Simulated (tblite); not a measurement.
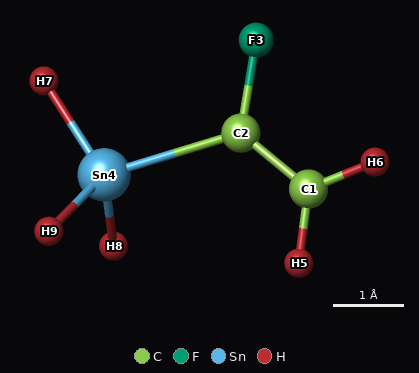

Figure 1. The structure (ball-and-stick view, seen at a tilt; atoms are numbered from 1 in the order of the input). Sticks mark near contacts. Bond lengths as drawn: C–C 1.32 Å, C–F 1.35 Å, C–H 1.07 to 1.08 Å, C–Sn 2.16 Å and H–Sn 1.66 Å.

# Run report: C$_{2}$H$_{5}$FSn, polarizability calculation

The run: polarizability calculation of C$_{2}$H$_{5}$FSn, SMILES C=[C](F)[SnH3]. Method and program: GFN1-xTB, R-SCC (tblite 0.8.0).

The geometry comes from this level: GFN2-xTB.

The program's output
```
E = -14.49855944 Eh
polarizability tensor (bohr^3)
     74.6185      6.3284     -2.1891
      6.3286     59.1128     -7.0694
     -2.1891     -7.0695     58.9527
principal values [51.556 63.124 78.004]  isotropic 64.228
```

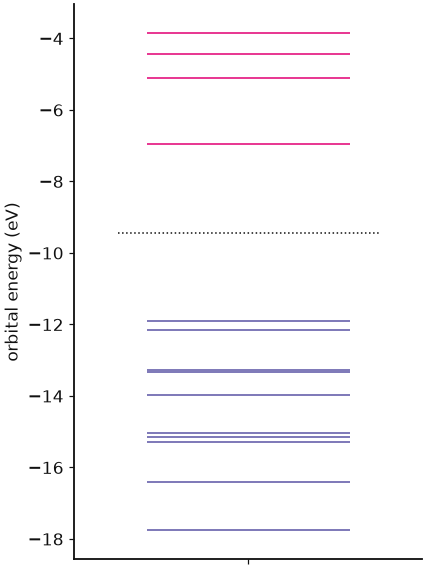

Figure 2. Orbital energies near the frontier; the dotted line parts filled from empty levels, and levels within 0.02 eV of each other stand side by side. Highest filled −11.91 eV, lowest empty −6.96 eV, 4.95 eV apart.

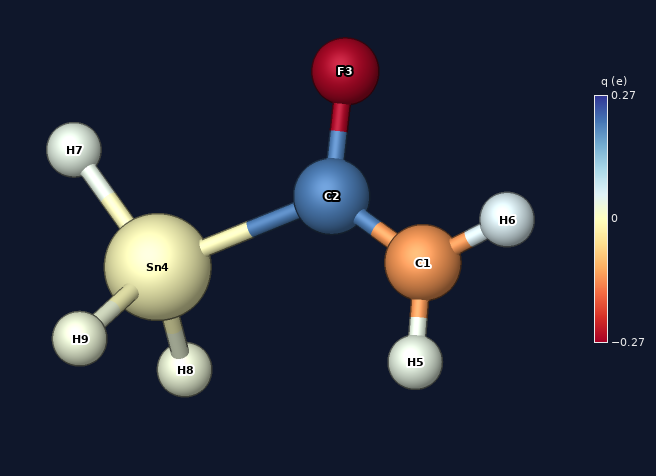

Figure 3. Mulliken charges, as the colour of each atom (ball-and-stick view, seen at a tilt; atoms are numbered from 1 in the order of the input). By element: C −0.12 to +0.20, F −0.26, Sn 0.00 and H +0.03 to +0.05 e.

This output came from the following input.

The input (run.py)
```python
"""GFN1-xTB finite-field polarizability"""
import json
import numpy as np
from tblite.interface import Calculator
from tblite.library import ffi
from tblite.interface import symbols_to_numbers

symbols = list(map(str, np.loadtxt("start.xyz", skiprows=2, usecols=0, dtype=str, ndmin=1)))
numbers = np.array(symbols_to_numbers(symbols))
positions = np.loadtxt("start.xyz", skiprows=2, usecols=(1, 2, 3), ndmin=2) / 0.52917721

def dipole(field):
    calc = Calculator("GFN1-xTB", numbers, positions, charge=0, uhf=0)
    calc.set("verbosity", 0)
    calc.set("accuracy", 0.01)
    calc.add("electric-field", ffi.new("double[3]", list(field)))
    return calc.singlepoint()

F = 0.001  # field step, atomic units
res = dipole([0.0, 0.0, 0.0])
alpha = np.array([(dipole(F * v).get('dipole') - dipole(-F * v).get('dipole')) / (2 * F) for v in np.eye(3)])
print(f"E = {res.get('energy'):.8f} Eh")
print("polarizability tensor (bohr^3)")
for row in alpha:
    print("".join(f"{v:12.4f}" for v in row))
w = np.linalg.eigvalsh((alpha + alpha.T) / 2)
print("principal values", np.round(w, 3), " isotropic %.3f" % w.mean())
out = {k: np.asarray(res.get(k)).tolist() for k in ("energy", "gradient", "charges", "dipole", "orbital-energies", "orbital-occupations")}
out.update(symbols=symbols, positions=(positions * 0.529177210903).tolist(), alpha=alpha.tolist())
json.dump(out, open("results.json", "w"))
```

File start.xyz
```
9
start geometry
C      1.434440     0.747190    -0.525690
C      0.132200     0.550700    -0.583700
F     -0.584620     1.239040    -1.499140
Sn    -1.017600    -0.786410     0.656820
H      2.035070     0.217330     0.189330
H      1.930200     1.438320    -1.187340
H     -2.605890    -0.730630     0.193720
H     -0.440540    -2.335230     0.506570
H     -0.883240    -0.340300     2.249440
```

Run as:
```bash
python run.py
```

Summary

| quantity | value |
| --- | --- |
| outcome | converged |
| total energy | −14.498559 hartree |
| basis functions | 31 |
| largest force | 0.483 eV/Å |
| HOMO | −11.91 eV |
| LUMO | −6.96 eV |
| dipole moment | 1.85 D |
| hardware | 1 thread of Intel Xeon @ 2.50GHz (Skylake/Cascade Lake), 189 GiB of memory available, shared host |
| peak memory | 0.067 GiB |

The tblite run behind this (9 atoms in its input) took 0.47 s on one thread of Intel Xeon at 2.5 GHz (Skylake/Cascade Lake). The machine was shared with other jobs, which can slow a run.
